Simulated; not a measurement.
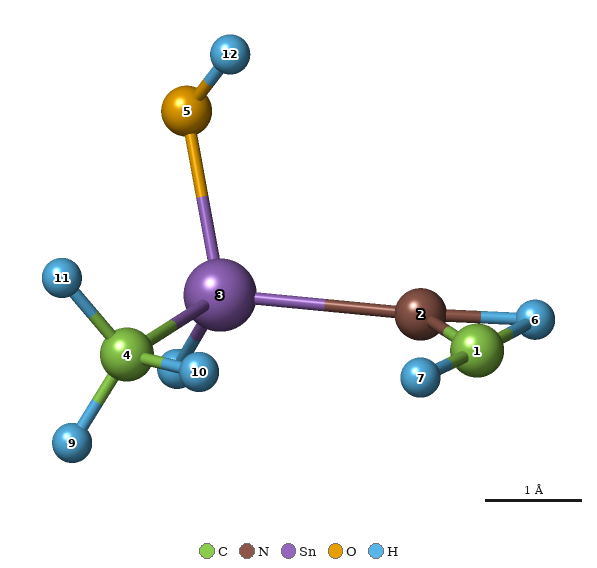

The structure as given in the input (ball-and-stick view, seen at a tilt; atoms are numbered from 1 in the order of the input). Sticks mark near contacts.

Molecular dynamics, with input and output: C2H7NOSn (part 1 of 3)

System: C2H7NOSn.
Method: RKS PBE0-D4/def2-SVP.

It belongs to a series of runs on one base structure; here: dynamics from the highest image of the converged band. Figures and captions count atoms from 1; the log counts them from 0 in places.

**Input**
```yaml
crystal:
  periodic: [false, false, false]
  atoms:
    - { symbol: C, position_ang: [-1.409051, 1.777359, 0.688166] }
    - { symbol: "N", position_ang: [-0.636217, 0.946522, 1.342683] }
    - { symbol: Sn, position_ang: [0.419141, -0.748963, 0.585859] }
    - { symbol: C, position_ang: [-0.103824, -0.866478, -1.494459] }
    - { symbol: O, position_ang: [2.360631, -0.390073, 0.818758] }
    - { symbol: H, position_ang: [-1.149135, 1.844149, 1.942569] }
    - { symbol: H, position_ang: [-1.606229, 1.655958, -0.412855] }
    - { symbol: H, position_ang: [0.164693, -2.131492, 1.55866] }
    - { symbol: H, position_ang: [-0.68724, -1.776349, -1.689791] }
    - { symbol: H, position_ang: [-0.70219, 0.012953, -1.777407] }
    - { symbol: H, position_ang: [0.818497, -0.884348, -2.090926] }
    - { symbol: H, position_ang: [2.608025, 0.505461, 0.562845] }
basis:
  gaussian: { orbitals: def2-SVP }
hamiltonian:
  xc: pbe0
  dispersion: d4
md:
  timestep: 0.5
  n_steps: 149
  ensemble: nve
  temperature: 300.0
  initial_velocities: maxwell_boltzmann
  seed: 5369
```

Machine: 2 threads of AMD EPYC (Zen 3), 16 GiB of memory available, shared host.

Command:
```bash
dft run input.yaml --threads 2 --pin off --max-ram 3072MiB --backend cpu --events-out ev --progress --plain --runs-dir out
```

**Log**
```
Engine: dft, x86_64-unknown-linux-gnu
Functional definition: PBE0
  parameter a = 0.25
  parameter kappa = 0.804
  parameter beta = 0.06672455060314922
  exchange = (1 - a)*pbe_x(kappa = kappa, mu = beta*pi^2/3) + a*exact_x
  correlation = pbe_c(beta = beta)
1382 factors; integrals over basis functions are off by at most 3.7e-4 eV
mean field evaluation 1: about -11530.4934 eV, gradient 7.2e1 eV
mean field evaluation 2: about -11515.9756 eV, gradient 1.1e2 eV
mean field evaluation 4: about -11541.4858 eV, gradient 5.3e0 eV
mean field evaluation 8: about -11541.5990 eV, gradient 1.9e-1 eV
mean field evaluation 16: about -11541.5991 eV, gradient 5.8e-5 eV
mean field -11541.59909535 eV, -424.1459435772 hartree, gradient 5.8e-5 eV, S^2 0.000000; 0 other end points of the search recorded, 0 dependent functions left out
the calculation of the forces begins
reference -11541.59912627 eV, -424.1459447135 hartree; 28, 28 occupied and 89, 89 virtual orbitals, 1382 factors
md step     0: t =     0.00 fs  T =   300.0 K  F+E_penalty+E_count = -11541.80872325 eV  E_kin = 0.387780 eV  conserved = -11541.42094325 eV  (28 SCF iters)
these checks for a lower state are left out or cut short: starts, cluster_reference, orbital_swaps, neighbouring_geometries, increment
1382 factors; integrals over basis functions are off by at most 3.5e-4 eV
mean field -11541.58861309 eV, -424.1455583613 hartree, gradient 1.3e-5 eV, S^2 0.000000; 0 other end points of the search recorded, 0 dependent functions left out
the calculation of the forces begins
reference -11541.58864408 eV, -424.1455595003 hartree; 28, 28 occupied and 89, 89 virtual orbitals, 1382 factors
md step     1: t =     0.50 fs  T =   292.2 K  F+E_penalty+E_count = -11541.79829963 eV  E_kin = 0.377709 eV  conserved = -11541.42059077 eV  (35 SCF iters, 3 dispersion substeps)
[... from here on the SCF iterations and repeated set-up lines of each step are left out, up to the last step ...]
md step     2: t =     1.00 fs  T =   272.1 K  F+E_penalty+E_count = -11541.77166070 eV  E_kin = 0.351715 eV  conserved = -11541.41994611 eV  (35 SCF iters, 3 dispersion substeps)
md step     3: t =     1.50 fs  T =   247.0 K  F+E_penalty+E_count = -11541.73860878 eV  E_kin = 0.319320 eV  conserved = -11541.41928915 eV  (35 SCF iters, 3 dispersion substeps)
md step     4: t =     2.00 fs  T =   224.8 K  F+E_penalty+E_count = -11541.70937133 eV  E_kin = 0.290544 eV  conserved = -11541.41882779 eV  (35 SCF iters, 3 dispersion substeps)
md step     5: t =     2.50 fs  T =   210.8 K  F+E_penalty+E_count = -11541.69121029 eV  E_kin = 0.272529 eV  conserved = -11541.41868105 eV  (28 SCF iters, 3 dispersion substeps)
md step     6: t =     3.00 fs  T =   207.0 K  F+E_penalty+E_count = -11541.68643644 eV  E_kin = 0.267551 eV  conserved = -11541.41888541 eV  (34 SCF iters, 3 dispersion substeps)
md step     7: t =     3.50 fs  T =   210.8 K  F+E_penalty+E_count = -11541.69183210 eV  E_kin = 0.272446 eV  conserved = -11541.41938648 eV  (35 SCF iters, 3 dispersion substeps)
md step     8: t =     4.00 fs  T =   216.3 K  F+E_penalty+E_count = -11541.69961343 eV  E_kin = 0.279595 eV  conserved = -11541.42001875 eV  (35 SCF iters, 3 dispersion substeps)
md step     9: t =     4.50 fs  T =   216.4 K  F+E_penalty+E_count = -11541.70017785 eV  E_kin = 0.279674 eV  conserved = -11541.42050404 eV  (35 SCF iters, 3 dispersion substeps)
md step    10: t =     5.00 fs  T =   205.8 K  F+E_penalty+E_count = -11541.68652030 eV  E_kin = 0.265993 eV  conserved = -11541.42052779 eV  (35 SCF iters, 3 dispersion substeps)
md step    11: t =     5.50 fs  T =   184.9 K  F+E_penalty+E_count = -11541.65892150 eV  E_kin = 0.238967 eV  conserved = -11541.41995424 eV  (35 SCF iters, 3 dispersion substeps)
md step    12: t =     6.00 fs  T =   160.6 K  F+E_penalty+E_count = -11541.62662376 eV  E_kin = 0.207557 eV  conserved = -11541.41906687 eV  (35 SCF iters, 3 dispersion substeps)
md step    13: t =     6.50 fs  T =   142.9 K  F+E_penalty+E_count = -11541.60325255 eV  E_kin = 0.184765 eV  conserved = -11541.41848795 eV  (35 SCF iters, 3 dispersion substeps)
md step    14: t =     7.00 fs  T =   138.4 K  F+E_penalty+E_count = -11541.59759027 eV  E_kin = 0.178953 eV  conserved = -11541.41863733 eV  (28 SCF iters, 3 dispersion substeps)
md step    15: t =     7.50 fs  T =   145.6 K  F+E_penalty+E_count = -11541.60749796 eV  E_kin = 0.188199 eV  conserved = -11541.41929921 eV  (35 SCF iters, 3 dispersion substeps)
md step    16: t =     8.00 fs  T =   157.1 K  F+E_penalty+E_count = -11541.62296728 eV  E_kin = 0.203083 eV  conserved = -11541.41988432 eV  (30 SCF iters, 3 dispersion substeps)
md step    17: t =     8.50 fs  T =   166.1 K  F+E_penalty+E_count = -11541.63473010 eV  E_kin = 0.214722 eV  conserved = -11541.42000835 eV  (34 SCF iters, 3 dispersion substeps)
md step    18: t =     9.00 fs  T =   170.6 K  F+E_penalty+E_count = -11541.64025871 eV  E_kin = 0.220564 eV  conserved = -11541.41969460 eV  (34 SCF iters, 3 dispersion substeps)
md step    19: t =     9.50 fs  T =   173.8 K  F+E_penalty+E_count = -11541.64384784 eV  E_kin = 0.224667 eV  conserved = -11541.41918089 eV  (35 SCF iters, 3 dispersion substeps)
md step    20: t =    10.00 fs  T =   181.4 K  F+E_penalty+E_count = -11541.65321961 eV  E_kin = 0.234528 eV  conserved = -11541.41869155 eV  (34 SCF iters, 3 dispersion substeps)
md step    21: t =    10.50 fs  T =   199.3 K  F+E_penalty+E_count = -11541.67602645 eV  E_kin = 0.257675 eV  conserved = -11541.41835131 eV  (34 SCF iters, 3 dispersion substeps)
md step    22: t =    11.00 fs  T =   231.7 K  F+E_penalty+E_count = -11541.71776010 eV  E_kin = 0.299559 eV  conserved = -11541.41820103 eV  (34 SCF iters, 3 dispersion substeps)
md step    23: t =    11.50 fs  T =   280.7 K  F+E_penalty+E_count = -11541.78101483 eV  E_kin = 0.362779 eV  conserved = -11541.41823575 eV  (34 SCF iters, 3 dispersion substeps)
md step    24: t =    12.00 fs  T =   346.0 K  F+E_penalty+E_count = -11541.86561291 eV  E_kin = 0.447192 eV  conserved = -11541.41842044 eV  (34 SCF iters, 3 dispersion substeps)
md step    25: t =    12.50 fs  T =   426.0 K  F+E_penalty+E_count = -11541.96930392 eV  E_kin = 0.550621 eV  conserved = -11541.41868279 eV  (34 SCF iters, 3 dispersion substeps)
md step    26: t =    13.00 fs  T =   518.4 K  F+E_penalty+E_count = -11542.08902765 eV  E_kin = 0.670131 eV  conserved = -11541.41889663 eV  (33 SCF iters, 3 dispersion substeps)
md step    27: t =    13.50 fs  T =   622.1 K  F+E_penalty+E_count = -11542.22309520 eV  E_kin = 0.804173 eV  conserved = -11541.41892235 eV  (32 SCF iters, 3 dispersion substeps)
md step    28: t =    14.00 fs  T =   738.6 K  F+E_penalty+E_count = -11542.37346638 eV  E_kin = 0.954686 eV  conserved = -11541.41878036 eV  (32 SCF iters, 3 dispersion substeps)
md step    29: t =    14.50 fs  T =   871.2 K  F+E_penalty+E_count = -11542.54488152 eV  E_kin = 1.126061 eV  conserved = -11541.41882072 eV  (32 SCF iters, 3 dispersion substeps)
md step    30: t =    15.00 fs  T =  1020.7 K  F+E_penalty+E_count = -11542.73898200 eV  E_kin = 1.319391 eV  conserved = -11541.41959099 eV  (32 SCF iters, 3 dispersion substeps)
md step    31: t =    15.50 fs  T =  1179.6 K  F+E_penalty+E_count = -11542.94606800 eV  E_kin = 1.524751 eV  conserved = -11541.42131685 eV  (32 SCF iters, 3 dispersion substeps)
md step    32: t =    16.00 fs  T =  1329.5 K  F+E_penalty+E_count = -11543.14201548 eV  E_kin = 1.718473 eV  conserved = -11541.42354214 eV  (32 SCF iters, 3 dispersion substeps)
md step    33: t =    16.50 fs  T =  1446.6 K  F+E_penalty+E_count = -11543.29524467 eV  E_kin = 1.869818 eV  conserved = -11541.42542626 eV  (33 SCF iters, 3 dispersion substeps)
md step    34: t =    17.00 fs  T =  1510.9 K  F+E_penalty+E_count = -11543.37935151 eV  E_kin = 1.953017 eV  conserved = -11541.42633411 eV  (32 SCF iters, 3 dispersion substeps)
md step    35: t =    17.50 fs  T =  1513.7 K  F+E_penalty+E_count = -11543.38272147 eV  E_kin = 1.956597 eV  conserved = -11541.42612496 eV  (30 SCF iters, 3 dispersion substeps)
md step    36: t =    18.00 fs  T =  1458.7 K  F+E_penalty+E_count = -11543.31062416 eV  E_kin = 1.885555 eV  conserved = -11541.42506929 eV  (33 SCF iters, 3 dispersion substeps)
md step    37: t =    18.50 fs  T =  1359.6 K  F+E_penalty+E_count = -11543.18098501 eV  E_kin = 1.757372 eV  conserved = -11541.42361295 eV  (32 SCF iters, 3 dispersion substeps)
md step    38: t =    19.00 fs  T =  1234.2 K  F+E_penalty+E_count = -11543.01748922 eV  E_kin = 1.595318 eV  conserved = -11541.42217100 eV  (33 SCF iters, 3 dispersion substeps)
md step    39: t =    19.50 fs  T =  1100.3 K  F+E_penalty+E_count = -11542.84320825 eV  E_kin = 1.422188 eV  conserved = -11541.42101986 eV  (32 SCF iters, 3 dispersion substeps)
md step    40: t =    20.00 fs  T =   971.8 K  F+E_penalty+E_count = -11542.67637728 eV  E_kin = 1.256099 eV  conserved = -11541.42027873 eV  (33 SCF iters, 3 dispersion substeps)
md step    41: t =    20.50 fs  T =   857.7 K  F+E_penalty+E_count = -11542.52864345 eV  E_kin = 1.108716 eV  conserved = -11541.41992789 eV  (33 SCF iters, 3 dispersion substeps)
md step    42: t =    21.00 fs  T =   762.5 K  F+E_penalty+E_count = -11542.40548913 eV  E_kin = 0.985647 eV  conserved = -11541.41984241 eV  (34 SCF iters, 3 dispersion substeps)
md step    43: t =    21.50 fs  T =   687.3 K  F+E_penalty+E_count = -11542.30828749 eV  E_kin = 0.888442 eV  conserved = -11541.41984577 eV  (34 SCF iters, 3 dispersion substeps)
md step    44: t =    22.00 fs  T =   632.2 K  F+E_penalty+E_count = -11542.23706732 eV  E_kin = 0.817240 eV  conserved = -11541.41982771 eV  (34 SCF iters, 3 dispersion substeps)
md step    45: t =    22.50 fs  T =   597.4 K  F+E_penalty+E_count = -11542.19209669 eV  E_kin = 0.772153 eV  conserved = -11541.41994415 eV  (34 SCF iters, 3 dispersion substeps)
md step    46: t =    23.00 fs  T =   580.8 K  F+E_penalty+E_count = -11542.17142440 eV  E_kin = 0.750683 eV  conserved = -11541.42074151 eV  (32 SCF iters, 3 dispersion substeps)
md step    47: t =    23.50 fs  T =   572.8 K  F+E_penalty+E_count = -11542.16316778 eV  E_kin = 0.740369 eV  conserved = -11541.42279892 eV  (35 SCF iters, 3 dispersion substeps)
md step    48: t =    24.00 fs  T =   551.6 K  F+E_penalty+E_count = -11542.13861694 eV  E_kin = 0.712948 eV  conserved = -11541.42566874 eV  (32 SCF iters, 3 dispersion substeps)
md step    49: t =    24.50 fs  T =   491.1 K  F+E_penalty+E_count = -11542.06160157 eV  E_kin = 0.634739 eV  conserved = -11541.42686223 eV  (33 SCF iters, 3 dispersion substeps)
md step    50: t =    25.00 fs  T =   389.3 K  F+E_penalty+E_count = -11541.92628531 eV  E_kin = 0.503257 eV  conserved = -11541.42302849 eV  (33 SCF iters, 3 dispersion substeps)
md step    51: t =    25.50 fs  T =   298.2 K  F+E_penalty+E_count = -11541.80066444 eV  E_kin = 0.385456 eV  conserved = -11541.41520866 eV  (34 SCF iters, 3 dispersion substeps)
md step    52: t =    26.00 fs  T =   301.8 K  F+E_penalty+E_count = -11541.80191573 eV  E_kin = 0.390171 eV  conserved = -11541.41174505 eV  (34 SCF iters, 3 dispersion substeps)
md step    53: t =    26.50 fs  T =   434.1 K  F+E_penalty+E_count = -11541.97868645 eV  E_kin = 0.561164 eV  conserved = -11541.41752258 eV  (33 SCF iters, 3 dispersion substeps)
md step    54: t =    27.00 fs  T =   635.9 K  F+E_penalty+E_count = -11542.24759499 eV  E_kin = 0.821925 eV  conserved = -11541.42567019 eV  (29 SCF iters, 3 dispersion substeps)
md step    55: t =    27.50 fs  T =   817.0 K  F+E_penalty+E_count = -11542.48506734 eV  E_kin = 1.056057 eV  conserved = -11541.42901067 eV  (33 SCF iters, 3 dispersion substeps)
md step    56: t =    28.00 fs  T =   930.7 K  F+E_penalty+E_count = -11542.63081743 eV  E_kin = 1.203001 eV  conserved = -11541.42781635 eV  (33 SCF iters, 3 dispersion substeps)
md step    57: t =    28.50 fs  T =   980.3 K  F+E_penalty+E_count = -11542.69244609 eV  E_kin = 1.267194 eV  conserved = -11541.42525166 eV  (32 SCF iters, 3 dispersion substeps)
md step    58: t =    29.00 fs  T =   989.7 K  F+E_penalty+E_count = -11542.70258305 eV  E_kin = 1.279325 eV  conserved = -11541.42325778 eV  (32 SCF iters, 3 dispersion substeps)
md step    59: t =    29.50 fs  T =   979.9 K  F+E_penalty+E_count = -11542.68888757 eV  E_kin = 1.266665 eV  conserved = -11541.42222209 eV  (33 SCF iters, 3 dispersion substeps)
md step    60: t =    30.00 fs  T =   962.9 K  F+E_penalty+E_count = -11542.66639509 eV  E_kin = 1.244610 eV  conserved = -11541.42178501 eV  (33 SCF iters, 3 dispersion substeps)
md step    61: t =    30.50 fs  T =   944.2 K  F+E_penalty+E_count = -11542.64189745 eV  E_kin = 1.220469 eV  conserved = -11541.42142819 eV  (33 SCF iters, 3 dispersion substeps)
md step    62: t =    31.00 fs  T =   928.7 K  F+E_penalty+E_count = -11542.62128008 eV  E_kin = 1.200459 eV  conserved = -11541.42082078 eV  (33 SCF iters, 3 dispersion substeps)
md step    63: t =    31.50 fs  T =   923.8 K  F+E_penalty+E_count = -11542.61412757 eV  E_kin = 1.194076 eV  conserved = -11541.42005195 eV  (34 SCF iters, 3 dispersion substeps)
md step    64: t =    32.00 fs  T =   938.1 K  F+E_penalty+E_count = -11542.63214618 eV  E_kin = 1.212557 eV  conserved = -11541.41958960 eV  (33 SCF iters, 3 dispersion substeps)
md step    65: t =    32.50 fs  T =   976.7 K  F+E_penalty+E_count = -11542.68226238 eV  E_kin = 1.262424 eV  conserved = -11541.41983849 eV  (33 SCF iters, 3 dispersion substeps)
md step    66: t =    33.00 fs  T =  1036.7 K  F+E_penalty+E_count = -11542.76079102 eV  E_kin = 1.340087 eV  conserved = -11541.42070388 eV  (32 SCF iters, 3 dispersion substeps)
md step    67: t =    33.50 fs  T =  1108.6 K  F+E_penalty+E_count = -11542.85471880 eV  E_kin = 1.432992 eV  conserved = -11541.42172715 eV  (32 SCF iters, 3 dispersion substeps)
md step    68: t =    34.00 fs  T =  1180.3 K  F+E_penalty+E_count = -11542.94825875 eV  E_kin = 1.525644 eV  conserved = -11541.42261434 eV  (32 SCF iters, 3 dispersion substeps)
md step    69: t =    34.50 fs  T =  1240.8 K  F+E_penalty+E_count = -11543.02732213 eV  E_kin = 1.603813 eV  conserved = -11541.42350938 eV  (32 SCF iters, 3 dispersion substeps)
md step    70: t =    35.00 fs  T =  1278.8 K  F+E_penalty+E_count = -11543.07783511 eV  E_kin = 1.653038 eV  conserved = -11541.42479673 eV  (32 SCF iters, 3 dispersion substeps)
md step    71: t =    35.50 fs  T =  1279.6 K  F+E_penalty+E_count = -11543.08059993 eV  E_kin = 1.653982 eV  conserved = -11541.42661820 eV  (33 SCF iters, 3 dispersion substeps)
md step    72: t =    36.00 fs  T =  1223.6 K  F+E_penalty+E_count = -11543.00992064 eV  E_kin = 1.581635 eV  conserved = -11541.42828516 eV  (30 SCF iters, 3 dispersion substeps)
md step    73: t =    36.50 fs  T =  1095.9 K  F+E_penalty+E_count = -11542.84454757 eV  E_kin = 1.416552 eV  conserved = -11541.42799517 eV  (33 SCF iters, 3 dispersion substeps)
md step    74: t =    37.00 fs  T =   905.1 K  F+E_penalty+E_count = -11542.59384478 eV  E_kin = 1.169888 eV  conserved = -11541.42395629 eV  (33 SCF iters, 3 dispersion substeps)
md step    75: t =    37.50 fs  T =   698.9 K  F+E_penalty+E_count = -11542.32083454 eV  E_kin = 0.903368 eV  conserved = -11541.41746681 eV  (33 SCF iters, 3 dispersion substeps)
md step    76: t =    38.00 fs  T =   546.5 K  F+E_penalty+E_count = -11542.12023700 eV  E_kin = 0.706406 eV  conserved = -11541.41383060 eV  (33 SCF iters, 3 dispersion substeps)
md step    77: t =    38.50 fs  T =   486.1 K  F+E_penalty+E_count = -11542.04461529 eV  E_kin = 0.628332 eV  conserved = -11541.41628348 eV  (34 SCF iters, 3 dispersion substeps)
md step    78: t =    39.00 fs  T =   493.7 K  F+E_penalty+E_count = -11542.05958203 eV  E_kin = 0.638149 eV  conserved = -11541.42143348 eV  (34 SCF iters, 3 dispersion substeps)
md step    79: t =    39.50 fs  T =   513.0 K  F+E_penalty+E_count = -11542.08761209 eV  E_kin = 0.663126 eV  conserved = -11541.42448632 eV  (34 SCF iters, 3 dispersion substeps)
md step    80: t =    40.00 fs  T =   504.6 K  F+E_penalty+E_count = -11542.07657780 eV  E_kin = 0.652231 eV  conserved = -11541.42434716 eV  (34 SCF iters, 3 dispersion substeps)
md step    81: t =    40.50 fs  T =   462.7 K  F+E_penalty+E_count = -11542.02065949 eV  E_kin = 0.598073 eV  conserved = -11541.42258617 eV  (34 SCF iters, 3 dispersion substeps)
md step    82: t =    41.00 fs  T =   402.1 K  F+E_penalty+E_count = -11541.94069892 eV  E_kin = 0.519791 eV  conserved = -11541.42090766 eV  (34 SCF iters, 3 dispersion substeps)
md step    83: t =    41.50 fs  T =   339.9 K  F+E_penalty+E_count = -11541.85933223 eV  E_kin = 0.439372 eV  conserved = -11541.41995980 eV  (34 SCF iters, 3 dispersion substeps)
md step    84: t =    42.00 fs  T =   286.8 K  F+E_penalty+E_count = -11541.79018895 eV  E_kin = 0.370731 eV  conserved = -11541.41945766 eV  (34 SCF iters, 3 dispersion substeps)
```

Run time: the PBE0-D4/def2-SVP dynamics run behind this (12 atoms in its input) took 7.2 min of wall time on 2 threads of AMD EPYC 7R13 (Zen 3). The machine was shared, and the program was a development build.
